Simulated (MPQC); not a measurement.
**CH3N (methanimine) at MP2/cc-pVTZ**

What is the energy change on altering one bond length of CH3N (methanimine) at MP2/cc-pVTZ? 

The results are computed with MPQC 2.3.1.

10 further runs of the same task are left out: 10 set aside as unsound or not needed.

## Step 1: The structure to begin with

CH3N: 5 atoms, total charge 0, spin state singlet. SMILES: `C=N`. The coordinates come from a PBE0-D4/def2-TZVP relaxation.

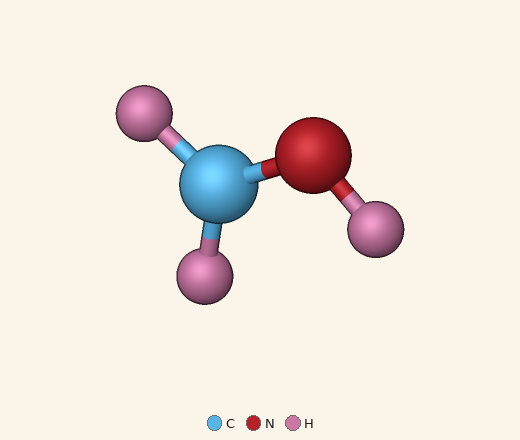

Viewed from a chosen angle; carbon blue, nitrogen red, hydrogen pink.

## Step 2: A single-point energy at MP2/cc-pVTZ

Input file mol.in:

```
% CH3N
molecule<Molecule>: (
  symmetry = c1
  unit = angstrom
  { atoms geometry } = {
    C  [ -0.037200      -0.386500       0.038000 ]
    N  [ 0.623200       0.654300      -0.225900 ]
    H  [ -1.090200      -0.400600       0.342700 ]
    H  [ 0.457500      -1.356900      -0.036200 ]
    H  [ 0.046700       1.489800      -0.118600 ]
  }
)
basis<GaussianBasisSet>: (
  name = "cc-pVTZ"
  molecule = $:molecule
  basisdir = "."
  puream = yes
)
mpqc: (
  checkpoint = no
  savestate = no
  restart = no
  do_energy = yes
  do_gradient = no
  optimize = no
  mole<MBPT2>: (
    molecule = $:molecule
    basis = $:basis
    memory = 1000000000
    method = mp
    nfzc = 2
    reference<CLHF>: (
      molecule = $:molecule
      basis = $:basis
      total_charge = 0
      memory = 1000000000
      print_evals = yes
      maxiter = 120
      value_accuracy = 1e-08
      guess_wavefunction<CLHF>: (
        molecule = $:molecule
        total_charge = 0
        memory = 1000000000
        value_accuracy = 1e-3
        basis<GaussianBasisSet>: (
          name = "STO-3G"
          molecule = $:molecule
        )
      )
    )
  )
)
```

The basis set cc-pVTZ is read from a file made from the Basis Set Exchange's data (not shown).

Run with:

```
$ mpqc -o mol.out mol.in
```

Standard output:

```text
MPQC: Massively Parallel Quantum Chemistry
[...]
      CLSCF::init: total charge = 0
[...]
      nbasis = 13
[...]
      iter     1 energy =  -92.5569085492 delta = 4.68093e-01
[...]
  LUMO is     9   A =   0.145598
  total scf energy =  -94.0678191120
[...]
  MP2 correlation energy [au]:         -0.370648909193
  MP2 energy [au]:                    -94.438468021229
Value of the MolecularEnergy:  -94.4384680212
[...]
        symmetry = c1
[...]
```

Wall time 22 s (1 thread of Intel Xeon 6975P-C (Granite Rapids), shared host); peak memory 0.5 GiB.

## Step 3: The distorted shape, same level

mol.in: that of step 2 with these lines changed.

```diff
@@ -5,6 +5,6 @@
   { atoms geometry } = {
-    C  [ -0.037200      -0.386500       0.038000 ]
+    C  [ -0.235299      -0.698706       0.117161 ]
     N  [ 0.623200       0.654300      -0.225900 ]
-    H  [ -1.090200      -0.400600       0.342700 ]
-    H  [ 0.457500      -1.356900      -0.036200 ]
+    H  [ -1.288299      -0.712806       0.421861 ]
+    H  [ 0.259401      -1.669106       0.042961 ]
     H  [ 0.046700       1.489800      -0.118600 ]
```

The basis set cc-pVTZ is read from a file made from the Basis Set Exchange's data (not shown).

Run with:

```
$ mpqc -o mol.out mol.in
```

Standard output:

```text
MPQC: Massively Parallel Quantum Chemistry
[...]
      CLSCF::init: total charge = 0
[...]
      nbasis = 13
[...]
      iter     1 energy =  -92.2703136017 delta = 4.74018e-01
[...]
  LUMO is     9   A =   0.059134
  total scf energy =  -93.9460400435
[...]
  MP2 correlation energy [au]:         -0.409043068177
  MP2 energy [au]:                    -94.355083111683
Value of the MolecularEnergy:  -94.3550831117
[...]
        symmetry = c1
[...]
```

Run time: 23 s. Hardware: 1 thread of Intel Xeon 6975P-C (Granite Rapids), shared host; peak memory 0.5 GiB.

## Step 4: Results

At MP2/cc-pVTZ, 2 core orbitals frozen:

```
                                                         quantity         value
                                        first shape: total energy  -94.43847 Eh
                 first shape: HOMO energy (Hartree–Fock orbitals)     -11.66 eV
                 first shape: LUMO energy (Hartree–Fock orbitals)       3.96 eV
               first shape: HOMO–LUMO gap (Hartree–Fock orbitals)      15.62 eV
         first shape: correlation energy (2 core orbitals frozen)    -370.6 mEh
                                    distorted shape: total energy  -94.35508 Eh
             distorted shape: HOMO energy (Hartree–Fock orbitals)      -9.91 eV
             distorted shape: LUMO energy (Hartree–Fock orbitals)       1.61 eV
           distorted shape: HOMO–LUMO gap (Hartree–Fock orbitals)      11.52 eV
     distorted shape: correlation energy (2 core orbitals frozen)    -409.0 mEh
energy change with the C1–N2 bond stretched from 1.261 to 1.639 Å      2.269 eV
```

With the C1–N2 bond stretched from 1.261 to 1.639 Å the energy rises by 2.27 eV (219 kJ/mol). The first shape isn't relaxed at this level, so the change isn't measured from a minimum.
